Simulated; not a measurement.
# Cooling Bi7.4O65.4Te27.2 (162 atoms) from the melt by DFT dynamics, part 5 of 7

What local order forms when Bi7.4O65.4Te27.2 (162 atoms) is quenched by DFT dynamics?

Kohn-Sham DFT, PBE+D3(BJ), PAW (set soft_2, large core), plane waves.

The cell: 12 Bi, 106 O and 44 Te. Sampling is at Γ alone, for a cell whose shortest periodic width is 14 Å. The levels lack spin–orbit coupling.

So far, density (g/cm³): step 5 (local order late in the run) 6.03; step 8 (distances and neighbours late in the run) 6.03.

### 9. Cell and atoms relaxed

The cell is relaxed with the atoms, since the starting lattice needn't suit this functional.

The input, input.yaml:

```yaml
crystal:
  lattice:
    - [13.9311, 0.0, 0.0]
    - [0.0, 13.9311, 0.0]
    - [0.0, 0.0, 13.9311]
  atoms:
    - { symbol: Bi, position: [0.41986, 0.07617, 0.6876] }
    - { symbol: Bi, position: [0.3555, 0.59959, 0.44614] }
    - { symbol: Bi, position: [0.0642, 0.97462, 0.15294] }
    - { symbol: Bi, position: [0.94543, 0.83565, 0.45338] }
    - { symbol: Bi, position: [0.03054, 0.33859, 0.85115] }
    - { symbol: Bi, position: [0.71456, 0.65746, 0.90295] }
    - { symbol: Bi, position: [0.81448, 0.14683, 0.83157] }
    - { symbol: Bi, position: [0.35891, 0.03868, 0.00186] }
    - { symbol: Bi, position: [0.18878, 0.07311, 0.52108] }
    - { symbol: Bi, position: [0.38513, 0.64179, 0.02929] }
    - { symbol: Bi, position: [0.63047, 0.5281, 0.41613] }
    - { symbol: Bi, position: [0.90744, 0.57109, 0.34601] }
    - { symbol: O, position: [0.21434, 0.92554, 0.0951] }
    - { symbol: O, position: [0.4447, 0.47711, 0.78005] }
    - { symbol: O, position: [0.11285, 0.09652, 0.67696] }
    - { symbol: O, position: [0.79565, 0.50914, 0.00233] }
    - { symbol: O, position: [0.93121, 0.36565, 0.99895] }
    - { symbol: O, position: [0.50668, 0.89504, 0.82768] }
    - { symbol: O, position: [0.50371, 0.29136, 0.34608] }
    - { symbol: O, position: [0.08952, 0.78843, 0.45585] }
    - { symbol: O, position: [0.21863, 0.64471, 0.51803] }
    - { symbol: O, position: [0.94352, 0.30494, 0.40428] }
    - { symbol: O, position: [0.20267, 0.95837, 0.79811] }
    - { symbol: O, position: [0.10343, 0.81797, 0.20681] }
    - { symbol: O, position: [0.3345, 0.53563, 0.14938] }
    - { symbol: O, position: [0.13332, 0.13392, 0.09573] }
    - { symbol: O, position: [0.33675, 0.21236, 0.72177] }
    - { symbol: O, position: [0.32009, 0.66545, 0.7359] }
    - { symbol: O, position: [0.83421, 0.60138, 0.16203] }
    - { symbol: O, position: [0.25178, 0.89572, 0.36484] }
    - { symbol: O, position: [0.98695, 0.98129, 0.79306] }
    - { symbol: O, position: [0.49557, 0.27546, 0.9593] }
    [... 124 atom lines left out ...]
    - { symbol: Te, position: [0.52967, 0.46801, 0.88471] }
    - { symbol: Te, position: [0.40539, 0.29819, 0.0511] }
    - { symbol: Te, position: [0.8637, 0.94725, 0.65033] }
    - { symbol: Te, position: [0.79478, 0.34646, 0.99328] }
    - { symbol: Te, position: [0.70947, 0.97336, 0.43858] }
    - { symbol: Te, position: [0.88273, 0.31036, 0.24726] }
kpoints:
  mp_grid: { grid: [1, 1, 1] }
hamiltonian:
  xc: pbe
  pseudopotentials: { kind: paw, core: large }
  dispersion: d3bj
scf:
  occupations: { method: fermi_dirac, width: 0.05 }
output:
  forces: true
relax:
  f_tol: 0.05
  max_steps: 150
  cell: {}
```

Run with:

```
$ dft run input.yaml --threads 32 --pin off --max-ram 92160MiB --backend cuda --events-out ev --progress --plain --runs-dir out --max-vram 78GiB
```

Numbers of over 12 decimals in the logs are rounded to 6 here.

Output:

```text
[...]
Crystal: 162 atoms, lattice volume = 2703.686 Å³
Basis set: ecut = 420 eV, 52635 PW (Γ), exchange–correlation on 192×192×192 points (8 copies of the dense FFT grid, shifted against one another)
Bands: 702, of which v1, the nominal top of the filled ones, is band 540 counted from 1 (539 counted from 0)
Symmetry: 1 space group operations
[...]
k-points: 1
[...]
SCF iter   1: F=—  HF=-426473.841231 eV  |F-HF|=—  |Δ(HF+E_count)|=         —  Δρ=8.48e-2  dr2=2.50e2  ethr=3.10e-3  ⟨swp⟩=6.0  Hψ=2798  notcnv=0
[...]
SCF iter   2: F=—  HF=-426415.150696 eV  |F-HF|=—  |Δ(HF+E_count)|=    5.87e1  Δρ=4.29e-2  dr2=3.15e1  ethr=3.10e-3  ⟨swp⟩=3.0  Hψ=1389  notcnv=0  defer=141
[...]
SCF iter  15: F=-426407.608172 eV  HF=-426407.608172 eV  |F-HF|=1.02e-8  |Δ(HF+E_count)|=   8.35e-8  Δρ=1.38e-6  dr2=5.47e-8  ethr=9.26e-12  ⟨swp⟩=3.0  Hψ=1714  notcnv=0
SCF 1 converged in 15 iterations: F = -426407.608172 eV  dr2 = 5.47e-8
[...]
relax step   1: F+E_penalty+E_count = -426407.60817235 eV  Δ(F+E_penalty+E_count) = +0.000e0 eV  max|allowed force component| = 2.355e0 eV/Å  Δτ_max = 0.0000 Å  P = +0.288 GPa  Ω = 2703.686 Å³  (15 SCF iters, dr2 threshold 1.00e-7 eV, accepted)
[... from here on, the SCF cycles and remarks between the steps are left out ...]
relax step   2: F+E_penalty+E_count = -426411.50200912 eV  Δ(F+E_penalty+E_count) = -3.894e0 eV  max|allowed force component| = 1.289e0 eV/Å  Δτ_max = 0.1947 Å  P = -0.450 GPa  Ω = 2710.671 Å³  energy of the carried Pulay correction = -2.381e-2 eV  (9 SCF iters, dr2 threshold 1.62e-5 eV, accepted)
relax step   5: F+E_penalty+E_count = -426413.38925870 eV  Δ(F+E_penalty+E_count) = -1.743e-1 eV  max|allowed force component| = 2.622e-1 eV/Å  Δτ_max = 0.0692 Å  P = +0.038 GPa  Ω = 2726.543 Å³  energy of the carried Pulay correction = -7.769e-2 eV  (8 SCF iters, dr2 threshold 1.08e-5 eV, accepted)
relax step   8: F+E_penalty+E_count = -426413.60835929 eV  Δ(F+E_penalty+E_count) = -2.837e-2 eV  max|allowed force component| = 1.071e-1 eV/Å  Δτ_max = 0.0319 Å  P = +0.002 GPa  Ω = 2727.844 Å³  energy of the carried Pulay correction = -8.210e-2 eV  (8 SCF iters, dr2 threshold 9.96e-7 eV, accepted)
relax step  11: F+E_penalty+E_count = -426413.66215025 eV  Δ(F+E_penalty+E_count) = -1.959e-2 eV  max|allowed force component| = 8.524e-2 eV/Å  Δτ_max = 0.0336 Å  P = +0.032 GPa  Ω = 2728.807 Å³  energy of the carried Pulay correction = -8.535e-2 eV  (8 SCF iters, dr2 threshold 1.74e-6 eV, accepted)
relax step  14: F+E_penalty+E_count = -426413.66655535 eV  Δ(F+E_penalty+E_count) = -3.069e-3 eV  max|allowed force component| = 5.037e-2 eV/Å  Δτ_max = 0.0191 Å  P = -0.005 GPa  Ω = 2731.403 Å³  energy of the carried Pulay correction = -9.413e-2 eV  (8 SCF iters, dr2 threshold 2.14e-7 eV, accepted)
relax step  17: F+E_penalty+E_count = -426413.84093190 eV  Δ(F+E_penalty+E_count) = +6.357e-3 eV  max|allowed force component| = 3.698e-2 eV/Å  Δτ_max = 0.0223 Å  P = -0.012 GPa  Ω = 2735.719 Å³  energy of the carried Pulay correction = -1.507e-2 eV  (9 SCF iters, dr2 threshold 1.37e-7 eV, accepted)
relax step  18: F+E_penalty+E_count = -426413.83802427 eV  Δ(F+E_penalty+E_count) = +2.908e-3 eV  max|allowed force component| = 2.657e-2 eV/Å  Δτ_max = 0.0141 Å  P = -0.021 GPa  Ω = 2737.965 Å³  energy of the carried Pulay correction = -2.241e-2 eV  (11 SCF iters, dr2 threshold 7.89e-9 eV, accepted)
relax step  19: F+E_penalty+E_count = -426413.86360570 eV  Δ(F+E_penalty+E_count) = -2.558e-2 eV  max|allowed force component| = 2.680e-2 eV/Å  Δτ_max = 0.0000 Å  P = -0.017 GPa  Ω = 2737.965 Å³  stress off target by 3.31e-2 GPa  SCF on the basis re-selected at this cell (its energy is not comparable with the rows above)  (6 SCF iters)
[...]
SCF converged after 6 iterations
Free energy (F): -426413.863606 eV
[...]
Internal energy: -426413.863605 eV  (E = F + TS)
E sigma→0 (E₀):  -426413.863605 eV
Entropy (-TS):   -0.000001 eV (-0.000 meV/atom)
Fermi energy:    7.178836 eV
[...]
--- Forces (eV/Å), atoms counted from 1 ---
[... 162 lines of forces left out ...]
  max |Σ_I F_I| component: 1.02e-4 eV/Å
--- Stress (GPa, compression-positive) ---
       -0.029648       0.005880      -0.007484
        0.005880      -0.016658      -0.003969
       -0.007484      -0.003969      -0.003699
  P = ⅓ Tr σ = -0.0167 GPa (-0.167 kbar)
--- Band table (eV) ---
[... left out ...]
--- Relaxed structure (17 steps of the walk, 17 accepted, 2 SCFs on fresh bases) ---
  F+E_penalty+E_count = -426413.86360570 eV   max|allowed force component| = 2.680e-2 eV/Å   (the final SCF, on the basis selected at the relaxed cell)
  cell:  # Å, volume = 2737.9653 Å³
    - [13.822021, -0.027678, -0.205610]
    - [-0.027678, 13.935521, 0.047562]
    - [-0.205610, 0.047562, 14.217827]
  atoms:
[... 162 atom lines left out ...]
```

The job ended after 23 s (1 × NVIDIA GB200 with 32 threads of Arm Neoverse V2, shared host; peak memory 1.4 GiB; 2 min of CPU time).

That memory is the host's.

The program notes that the band table was not solved further than the SCF left it.

Step by step:

```
step  energy less that of the first step (eV)  largest force component (eV/Å)  pressure (GPa)  volume (Å³)
   1                                   0.0000                          2.3555            0.29      2703.69
   2                                  -3.8938                          1.2894           -0.45      2710.67
   3                                  -5.0723                          0.5142           -0.27      2713.13
   4                                  -5.6067                          0.4159           -0.12      2726.91
   5                                  -5.7811                          0.2622            0.04      2726.54
   6                                  -5.8117                          0.4227            0.07      2718.10
   7                                  -5.9718                          0.1262           -0.02      2727.81
   8                                  -6.0002                          0.1071            0.00      2727.84
   9                                  -6.0209                          0.1402           -0.02      2730.80
  10                                  -6.0344                          0.1666           -0.03      2730.95
  11                                  -6.0540                          0.0852            0.03      2728.81
  12                                  -6.0543                          0.0548            0.00      2730.61
  13                                  -6.0553                          0.0585           -0.01      2731.42
  14                                  -6.0584                          0.0504           -0.01      2731.40
  15                                  -6.0613                          0.0310            0.00      2731.10
  16                                  -6.2391                          0.0311            0.08      2731.10
  17                                  -6.2328                          0.0370           -0.01      2735.72
  18                                  -6.2299                          0.0266           -0.02      2737.97
 19*                                  -6.2554                          0.0268           -0.02      2737.97
```

Relaxation steps marked * repeat the geometry before them on a plane-wave basis chosen anew for their cell, so energy and pressure can jump there. The log counts 2 steps on a newly chosen plane-wave basis, not all of them marked here; energy and pressure can jump at such steps.

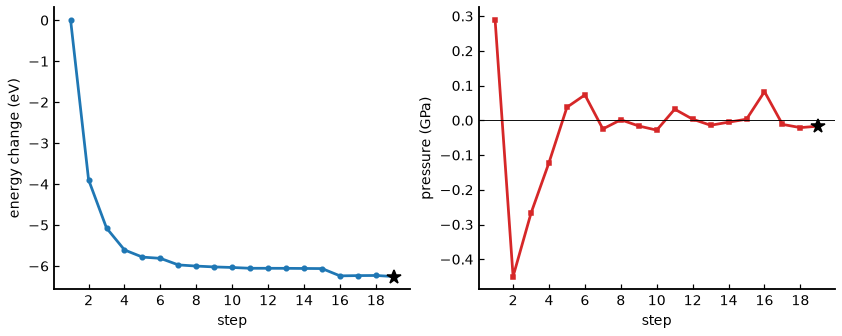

Energy and pressure along the relaxation. Stars mark steps on a basis chosen anew.

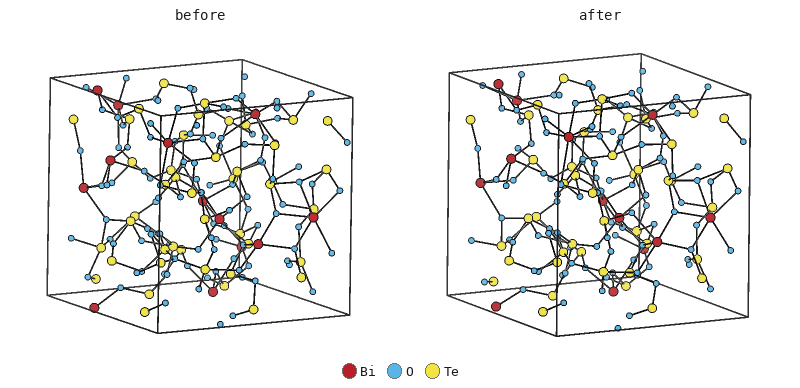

The structure before and after the relaxation, drawn at the same scale. Bonds to atoms that aren't drawn are left out.

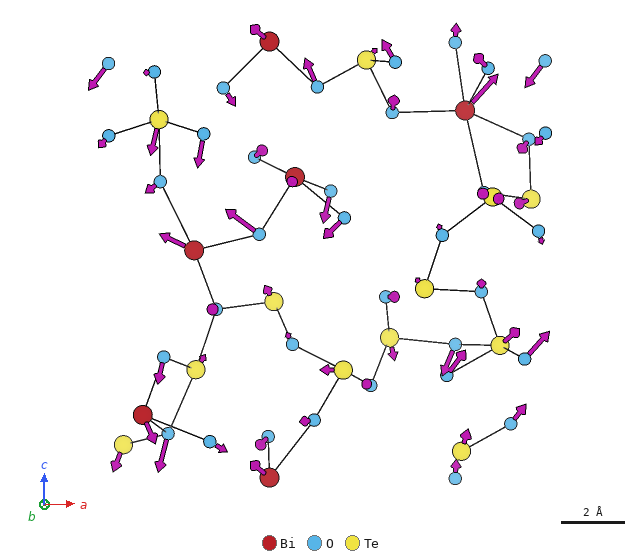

Displacements in the relaxation, exaggerated, measured against the changing cell; the longest in the cell stands for 0.42 Å. Drawn is a slice 4 Å thick, seen along the normal of the ac plane. Bonds to atoms that aren't drawn are left out.

```
     cell as run  before   after  change
           a (Å)  13.931  13.824  -0.8 %
           b (Å)  13.931  13.936  +0.0 %
           c (Å)  13.931  14.219  +2.1 %
           α (°)   90.00   89.61  -0.4 %
           β (°)   90.00   91.68  +1.9 %
           γ (°)   90.00   90.23  +0.3 %
volume (Å³/atom)   16.69   16.90  +1.3 %
```

The atoms that moved most (Å, as changes of fractional coordinates times the final cell):

```
 atom      dx      dy      dz  length
  O60  -0.314  -0.141   0.240   0.419
  Bi7   0.276   0.018   0.300   0.408
  O41   0.373   0.074  -0.138   0.404
  O46  -0.177   0.113  -0.333   0.394
  O26  -0.100  -0.169  -0.327   0.381
Te131  -0.216   0.172  -0.237   0.364
  O77   0.340  -0.093   0.088   0.363
  O73   0.151  -0.199   0.238   0.345
```

The relaxation changed the energy by -38.6 meV/atom, and atoms moved by 0.22 Å r.m.s., 0.42 Å at most.

### 10. Local order after relaxation

Density 5.95 g/cm³, 16.90 Å³ an atom.

g(r), total and by pair (bins of 0.2 Å):

```
r (Å)  total   O-O  O-Te  O-Bi  Te-Te  Te-Bi  Bi-Bi
 1.40   0.04  0.10  0.00  0.00   0.00   0.00   0.00
 1.60   0.00  0.00  0.00  0.00   0.00   0.00   0.00
 1.80   0.79  0.00  2.21  0.00   0.00   0.00   0.00
 2.00   1.96  0.00  5.50  0.00   0.00   0.00   0.00
 2.20   0.66  0.00  0.94  3.37   0.00   0.00   0.00
 2.40   0.79  0.00  0.78  5.25   0.00   0.00   0.00
 2.60   0.85  1.13  0.79  0.90   0.00   0.00   0.00
 2.80   1.66  3.19  0.63  0.76   0.00   0.00   0.00
 3.00   1.08  1.91  0.52  0.86   0.00   0.00   0.00
 3.20   0.87  1.22  0.70  0.58   0.32   0.40   0.00
 3.40   0.70  0.73  0.55  0.37   1.76   0.70   0.00
 3.60   0.94  0.78  0.62  0.40   2.77   3.50   0.00
 3.80   0.91  0.66  0.83  0.59   1.33   3.97   3.16
 4.00   0.91  0.63  0.99  0.80   1.53   2.07   1.90
 4.20   0.83  0.67  0.92  0.92   1.22   0.93   0.00
 4.40   1.15  1.01  1.34  1.01   1.10   1.38   0.78
 4.60   1.17  1.22  1.24  1.01   1.13   0.79   0.69
 4.80   1.21  1.14  1.35  1.23   0.88   1.16   0.67
 5.00   1.10  1.14  1.00  1.68   0.73   0.92   0.60
 5.20   0.93  0.96  1.00  1.07   0.62   0.23   0.00
 5.40   1.08  1.19  1.00  1.21   1.09   0.35   0.54
 5.60   0.96  1.08  0.96  0.71   0.83   0.53   0.48
 5.80   0.94  0.98  1.00  0.79   0.67   0.73   1.33
 6.00   0.97  0.90  1.12  1.12   0.66   0.57   0.84
 6.20   0.87  0.84  0.80  0.89   1.15   1.29   0.39
 6.40   0.96  0.86  1.00  0.96   1.12   1.31   1.85
 6.60   1.02  1.00  1.02  0.96   1.24   1.14   0.35
 6.80   1.01  1.02  0.98  0.90   1.07   1.21   0.99
```

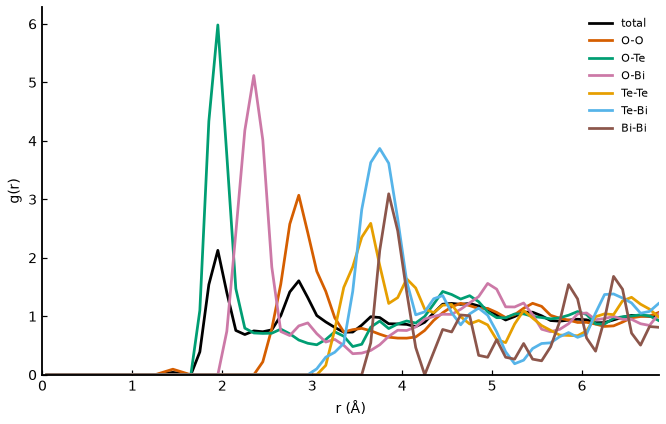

Pair distribution functions, lightly smoothed.

Bonds by pair of elements; cutoffs follow the first minimum of g(r), held within bounds set by covalent radii, and pairs that aren't listed don't count as bonded:

```
pair A-B  cutoff (Å)  bonds  mean length (Å)  spread (Å)  shortest (Å)  B about A  A about B
     O-O        1.49      1             1.44           0          1.44      0.019      0.019
    O-Te        2.27    142             1.97       0.092          1.84       1.34       3.23
    O-Bi        2.73     61             2.35       0.132           2.1      0.575       5.08
```

The cutoff for O-Bi falls short of the minimum of g(r), so counts run low and odd coordinations can be artefacts.

How many atoms have how many bonded neighbours:

```
element  mean   1   2   3   4  5  6  7
     Bi  5.08   0   0   0   4  4  3  1
      O  1.93  15  83   8   0  0  0  0
     Te  3.23   0   0  34  10  0  0  0
```

Bond angles (no mean is given where the spread exceeds 20°):

```
  angle  count  mean (°)  spread (°)
 O-Te-O    162      96.7        19.3
 O-Bi-O    130         -           -
Bi-O-Te     59       122        11.8
Te-O-Te     38       122        11.3
Bi-O-Bi      8       111        14.3
```

Bond length by coordination (bonds to H left out):

```
element  coordination  atoms  mean bond length (Å)
     Bi             4      4                  2.28
     Bi             5      4                  2.33
     Bi             6      3                  2.41
     Bi             7      1                  2.45
      O             1     15                  1.88
      O             2     83                  2.07
      O             3      8                  2.24
     Te             3     34                  1.94
     Te             4     10                  2.03
```

First main peaks of g(r), for some of the pairs, lie near 2.9 Å (O-O), 1.9 Å (O-Te), 2.3 Å (O-Bi), 3.6 Å (Te-Te), 3.7 Å (Te-Bi) and 3.8 Å (Bi-Bi). 1 O–O bond of about 1.44 Å is present, a peroxide length; random starts, short melts and fast quenches favour such defects.

[end of part 5 of 7]

[Logs are printed without paths, hosts, clocks, repeated set-up lines and the standing remarks that a program may print on its own settings, such as how far it seeks lower states.]

[Hosts, paths, dates, database ids (printed as entryN), source tags and the programs' standing remarks are cut or masked in the printed files.]
